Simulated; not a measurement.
**Single-point calculation of LaTl3**

- system: LaTl3 (Pm-3m, 4 atoms in the cell)
- method: DFT, PBEsol, plane waves, PAW, no spin polarisation

The structure was built on a prototype by a generator; it need not be a known phase. Figures and captions count atoms from 1; the log counts them from 0 in places.

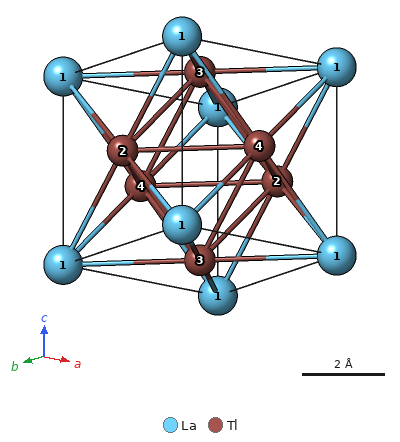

*The input geometry (ball-and-stick view of the cell of the calculation, seen at an oblique angle; atoms are numbered from 1 in the order of the input). An atom can appear more than once, as a periodic image.*

**Input file**
```yaml
crystal:
  lattice:
    - [4.796674881, 0.0, 0.0]
    - [0.0, 4.796674881, 0.0]
    - [0.0, 0.0, 4.796674881]
  atoms:
    - { symbol: La, position: [0.0, 0.0, 0.0] }
    - { symbol: Tl, position: [0.0, 0.5, 0.5] }
    - { symbol: Tl, position: [0.5, 0.5, 0.0] }
    - { symbol: Tl, position: [0.5, 0.0, 0.5] }
basis:
  ecutwfc: 420
kpoints:
  mp_grid: { grid: [6, 6, 6] }
hamiltonian:
  xc: pbesol
scf:
  occupations: { method: gaussian, width: 0.05 }
  mixing: { algorithm: msr1, beta: 0.3, ndim: 16 }
output:
  forces: true
  eigenvalues: true
  stress: true
```

Run on 8 threads of Arm Neoverse V1, 24 GiB of memory available, shared host.

Launch command:
```bash
dft run input.yaml --threads 8 --pin off --max-ram 14336MiB --backend cpu --events-out ev --progress --plain --runs-dir out
```

**Log**
```
Engine: dft, aarch64-unknown-linux-gnu
Pseudopotentials: kind: paw
Pseudopotential: La, paw, valence charge 11, recommended cutoff 420 eV (normal), La.paw
Pseudopotential: Tl, paw, valence charge 13, recommended cutoff 420 eV (normal), Tl.paw
Functional definition: PBEsol
  exchange = pbesol_x
  correlation = pbesol_c
Crystal: 4 atoms, lattice volume = 110.362 Å³
Basis set: ecut = 420 eV, 2109 PW (Γ), exchange–correlation on 72×72×72 points (8 copies of the dense FFT grid, shifted against one another)
Bands: 30, of which v1, the nominal top of the filled ones, is band 25 counted from 1 (24 counted from 0)
Symmetry: 48 space group operations
Space group: Pm-3m (ITA 221), of the structure as read, at distance tolerance 4.8e-5 Å
k-points: 20 of 216
Non-local potential: La, projectors of the file, l = 0: 3, l = 1: 2, l = 2: 2, l = 3: 3
Non-local potential: Tl, projectors of the file, l = 0: 2, l = 1: 2, l = 2: 2, l = 3: 1
PAW form: soft (Blöchl's): semilocal exchange-correlation on the pseudo side does not see the compensation charge
PAW frozen core: La, regenerated for the run's functional, and the local potential with it (the file was generated under x = pbe(κ = 0.804, μ = 0.2195149727645171), c = pbe(β = 0.06672455060314922))
PAW frozen core: Tl, regenerated for the run's functional, and the local potential with it (the file was generated under x = pbe(κ = 0.804, μ = 0.2195149727645171), c = pbe(β = 0.06672455060314922))
PAW one-centre angular grid: La, 590 points (default); XC on 64 Gauss nodes
PAW one-centre angular grid: Tl, 590 points (default); XC on 64 Gauss nodes
Initial density: superposition of atomic densities (neutral atoms: chi_scale 0, normalization atom), corrected by the library's trained network
Initial wavefunctions: pseudopotential atomic-orbital guess
Functional: x = pbesol(κ = 0.804, μ = 0.12345679012345678), c = pbesol(β = 0.046)
SCF iter   1: F=—  HF=-40049.982682 eV  |F-HF|=—  |Δ(HF+E_count)|=         —  Δρ=2.82e-3  dr2=1.12e-2  ethr=1.77e-3  ⟨swp⟩=4.8  Hψ=2465  notcnv=0
preconditioner: auto → none  [insulator: Δε(μ)=0.117 eV  Ē_g=11.392 eV  σ=0.050 eV  W_gap=0.58  n_scr=26 (ndim 16)  ℏωp=24.5 eV  f_vac=0.000  D(μ)=1.85/eV (n_scr^D=6)  ε∞_Penn≈5.6]
SCF iter   2: F=—  HF=-40049.978847 eV  |F-HF|=—  |Δ(HF+E_count)|=   3.84e-3  Δρ=1.34e-3  dr2=1.88e-3  ethr=2.24e-5  ⟨swp⟩=2.1  Hψ=1332  notcnv=0  defer=14
SCF iter   3: F=—  HF=-40049.978380 eV  |F-HF|=—  |Δ(HF+E_count)|=   4.67e-4  Δρ=5.63e-4  dr2=2.64e-4  ethr=3.77e-6  ⟨swp⟩=2.5  Hψ=1080  notcnv=0  defer=14
SCF iter   4: F=—  HF=-40049.978359 eV  |F-HF|=—  |Δ(HF+E_count)|=   2.05e-5  Δρ=1.89e-4  dr2=2.40e-5  ethr=5.28e-7  ⟨swp⟩=2.2  Hψ=788  notcnv=0  defer=14
SCF iter   5: F=—  HF=-40049.978350 eV  |F-HF|=—  |Δ(HF+E_count)|=   9.04e-6  Δρ=2.16e-5  dr2=3.57e-7  ethr=4.80e-8  ⟨swp⟩=2.0  Hψ=672  notcnv=0  defer=14
SCF iter   6: F=-40049.978351 eV  HF=-40049.978351 eV  |F-HF|=3.38e-9  |Δ(HF+E_count)|=   2.03e-7  Δρ=3.37e-6  dr2=6.99e-9  ethr=2.00e-10  ⟨swp⟩=8.0  Hψ=2702  notcnv=0
SCF 1 converged in 6 iterations: F = -40049.978351 eV  dr2 = 6.99e-9
  greatest PAW one-centre occupation: 0.971 electrons in one spin orbital (limit 2), on the La atom at site 0 (counted from 0), in its partial waves of l = 0
```

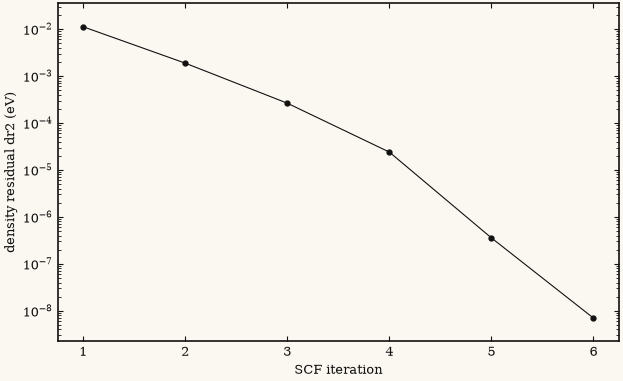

*Convergence of the self-consistent field: density residual dr2 against the SCF iteration.*

The residual falls at every step.

```
SCF converged after 6 iterations
Free energy (F): -40049.978351 eV
Harris-Foulkes:  -40049.978351 eV  (|F-HF|=3.38e-9)
Internal energy: -40049.976012 eV  (E = F + TS)
E sigma→0 (E₀):  -40049.977181 eV
Entropy (-TS):   -0.002339 eV (-0.585 meV/atom)
Fermi energy:    11.825804 eV
--- Per-component energies (eV) ---
  E_band       = 44.311099
  E_kinetic    = 1197.652105
  E_local      = -2819.689032  (includes V_loc(G=0)·N_el)
  E_nonlocal   = 1052.932440
  E_hartree    = 1040.010523
  E_xc         = -825.520543
  E_vxc        = -575.530252  (∫ρ·V_xc dr)
  E_paw        = -35384.310695  (= ΣΔE_a)
  E_vpaw       = -891.078194  (= ΣTr[D̂ρ^β])
  E_aug_tail   = 0.000104  (compensation charges beyond the density's cutoff)
  E_ewald      = -4311.335219
  E_core_change = 0.284305  (= ΣΔE_core)
  E_smearing   = -0.002339  (= −TS)
  E_closure    = 0.000000  (closes the sum)
  Σ components = -40049.978351   (vs F -40049.978351, Δ=0.00e0)
--- Forces (eV/Å), atoms counted from 1 ---
  atom   1  La    -0.00000000     0.00000000     0.00000000
  atom   2  Tl     0.00000000    -0.00000000    -0.00000000
  atom   3  Tl     0.00000000    -0.00000000    -0.00000000
  atom   4  Tl     0.00000000    -0.00000000     0.00000000
  max |Σ_I F_I| component: 1.36e-28 eV/Å
--- Stress (GPa, compression-positive) ---
       -0.005774       0.000000       0.000000
        0.000000      -0.005774       0.000000
       -0.000000       0.000000      -0.005774
  P = ⅓ Tr σ = -0.0058 GPa (-0.058 kbar)
--- Band table (eV; the first three rows and the last of 20) ---
  k-point 0: bands = ["-20.9028", "-4.6239", "-4.6239", "-4.6239", "0.0694", "0.0694", "0.0694", "0.0723", "0.2675", "0.2675", "0.5332", "0.5332", "0.5332", "0.7385", "0.7385", "0.9243", "1.0002", "1.0002", "1.0002", "2.4011", "7.7803", "7.7803", "10.8933", "10.8933", "10.8933", "13.2495", "13.2495", "13.2495", "13.6951", "13.9498"]
  k-point 1: bands = ["-20.9016", "-4.6712", "-4.6305", "-4.6305", "0.0841", "0.1187", "0.1260", "0.1260", "0.2937", "0.3117", "0.5180", "0.5536", "0.5536", "0.7084", "0.7393", "0.8930", "0.9318", "0.9318", "1.0002", "2.6388", "7.0570", "7.8769", "10.8696", "10.8696", "11.4271", "12.6710", "13.1048", "13.1048", "13.6971", "13.8531"]
  k-point 2: bands = ["-20.8994", "-4.7623", "-4.6435", "-4.6435", "0.1171", "0.2348", "0.2809", "0.2809", "0.3476", "0.4221", "0.4840", "0.5910", "0.5910", "0.6195", "0.7353", "0.7579", "0.7579", "0.8140", "1.0003", "3.3087", "5.7282", "8.1203", "10.7369", "10.7369", "11.5618", "12.4650", "13.0463", "13.0463", "13.7012", "13.7977"]
  k-point 19: bands = ["-20.8927", "-4.7040", "-4.7040", "-4.7040", "0.2040", "0.2040", "0.2040", "0.2203", "0.3577", "0.3577", "0.3577", "0.6012", "0.6012", "0.6012", "0.6154", "0.6154", "0.9352", "0.9352", "0.9352", "5.9973", "5.9973", "5.9973", "8.7184", "10.5814", "10.5814", "10.5814", "13.6414", "13.6414", "13.6414", "13.7016"]
```

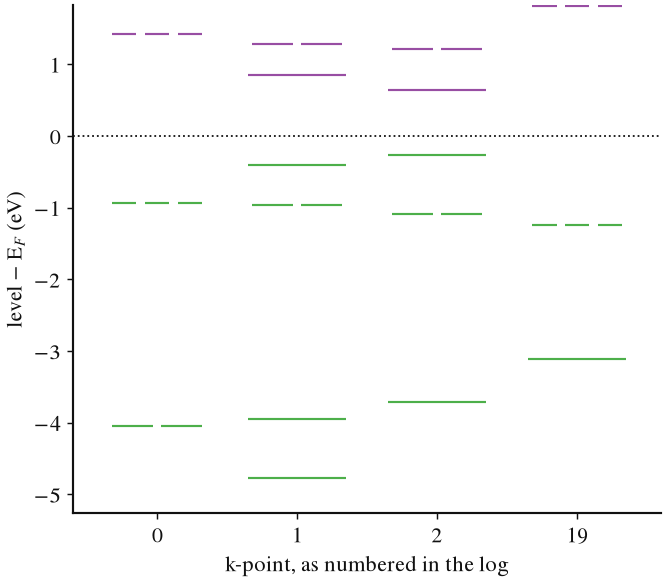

*Kohn–Sham levels near the Fermi level (dotted) at the few k-points that the log prints; levels within 0.02 eV of each other stand side by side.*

The system is metallic on the full mesh.

**Key numbers**

| quantity | value |
| --- | --- |
| outcome | converged |
| space group (tolerance 0.01 Å) | Pm-3m (221) |
| electrons treated | 50 |
| free energy | −40049.9784 eV |
| Fermi energy | 11.826 eV |
| gap on the k-point mesh | none (metallic) |
| pressure | −0.01 GPa |
| largest force (length of the vector) | under 0.001 eV/Å |
| wall time | 0.86 s (CPU time 4.8 s) |
| peak memory | 0.52 GiB |

**Remarks**

Settings chosen away from the usual ones: scf.mixing.algorithm set to msr1; scf.mixing.beta set to 0.3; scf.mixing.ndim set to 16. Spin–orbit coupling is left out, which matters for Tl.
